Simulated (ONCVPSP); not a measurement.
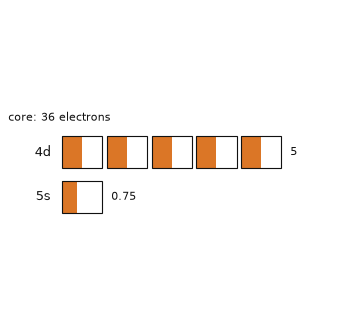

Fig. 1: The valence shells of the reference configuration: a box for each of the 2l + 1 orbitals, shaded by the share of the shell that is filled, with the electron count at the right.

**Pseudopotential generation, with input and output: Mo**

- system: molybdenum (Mo, Z = 42), core [Kr], reference valence 4d5 5s0.75 (an ion of charge +0.25), valence charge 6.
- method: ONCV potential, PBE, scalar-relativistic, made with ONCVPSP 4.0.1

**The input**
```
# ATOM AND REFERENCE CONFIGURATION
# atsym  z   nc   nv     iexc    psfile
  Mo 42.00    8    2        4      upf
#
#   n    l    f
    1    0    2.00
    2    0    2.00
    2    1    6.00
    3    0    2.00
    3    1    6.00
    3    2   10.00
    4    0    2.00
    4    1    6.00
    4    2    5.00
    5    0    0.75
#
# PSEUDOPOTENTIAL AND OPTIMIZATION
# lmax
    2
#
#   l,   rc,      ep,       ncon, nbas, qcut
    0    2.40    0.00    4    8    2.60
    1    2.10    0.05    3    8    4.30
    2    2.25    0.00    4    8    7.50
#
# LOCAL POTENTIAL
# lloc, lpopt,  rc(5),   dvloc0
    4    5    2.10    0.00
#
# VANDERBILT-KLEINMAN-BYLANDER PROJECTORs
# l, nproj, debl
    0    1    3.20
    1    2    1.90
    2    2    1.50
#
# MODEL CORE CHARGE
# icmod, fcfact, rcfact
    1    0.75    0.00
#
# LOG DERIVATIVE ANALYSIS
# epsh1, epsh2, depsh
   -2.00    5.00    0.02
#
# OUTPUT GRID
# rlmax, drl
    6.00    0.01
#
# TEST CONFIGURATIONS
# ncnf
    4
# nvcnf
#   n    l    f
    2
    4    2    5.00
    5    0    1.00
#
    2
    4    2    5.00
    5    0    0.00
#
    2
    4    2    4.00
    5    0    0.00
#
    2
    4    2    4.00
    5    0    1.00
#
```

Hardware: 1 CPU thread, shared host.

Command:
```bash
oncvpsp.x < Mo.dat > Mo.out
```

**Output (extracts)**
```
ONCVPSP  (Optimized Norm-Conservinng Vanderbilt PSeudopotential)
scalar-relativistic version 4.0.1

#   n    l    f        energy (Ha)
    1    0    2.00    -7.2852775E+02
    2    0    2.00    -1.0294105E+02
    2    1    6.00    -9.2031599E+01
    3    0    2.00    -1.7569006E+01
    3    1    6.00    -1.3993706E+01
    3    2   10.00    -8.1774916E+00
    4    0    2.00    -2.4221870E+00
    4    1    6.00    -1.4721762E+00
    4    2    5.00    -1.9503871E-01
    5    0    0.75    -2.0014240E-01

Reference configufation results
  iterations    26
  all-electron total energy (Ha)   -4.04857560D+03

Begin loop to  construct optimized pseudo wave functions
and semi-local pseudopoentials for all angular momenta

Calculating optimized projector #   1

 for l=   0

    Fraction of norm inside rc  0.185139
    Optimizing pswf for qcut=   2.60 a_B^-1,  ecut=   3.37 Ha
    Residual kinetic energy error=  3.13D-04 Ha

    Energy error per electron        Cutoff
         Ha          eV             Ha
         0.01000     0.27211        1.57
         0.00100     0.02721        2.67
         0.00010     0.00272       17.61
         0.00001     0.00027       30.80

   Wellstate for l =  1  n =  5
     eigenvalue =   0.0500
     asymptotic potential =   0.5500
     half-point radius =  4.8811

   Wellstate for l =  1  n =  6
     eigenvalue =   1.9500
     asymptotic potential =   2.4500
     half-point radius =  3.3734

Calculating optimized projector #   1

 for l=   1

    Fraction of norm inside rc  0.088651
    Optimizing pswf for qcut=   4.29 a_B^-1,  ecut=   9.22 Ha
    Residual kinetic energy error=  1.02D-03 Ha
 ERROR pspot:  first pseudo wave function has node,          program will stop
 ERROR pspot: try changing psp parameters for this l
```

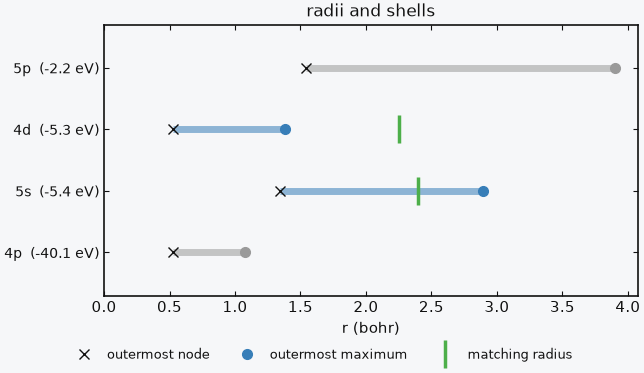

Fig. 2: Outer shells of the all-electron reference atom: each bar runs from the outermost node (or the nucleus) to the outermost maximum of u(r); the tick is the radius chosen for the pseudo-wave. Shells without a tick have no pseudo-wave of their own. Levels, nodes and maxima are from ld1.x, scalar-relativistic.

- Radii against the shells: 5s: 2.40 bohr, between node and maximum; 4d: 2.25 bohr, outside the maximum.

**What the run reported**

```tsv
quantity	value
outcome	ended with an error
wall time	0.52 s
```

**What went wrong**

The generator stopped with the message “ERROR pspot: first pseudo wave function has node, program will stop”. In words: the optimised pseudo-wave of the first projector has a node, so the radial equation cannot be inverted for a potential. It was at work on the p channel when it stopped.
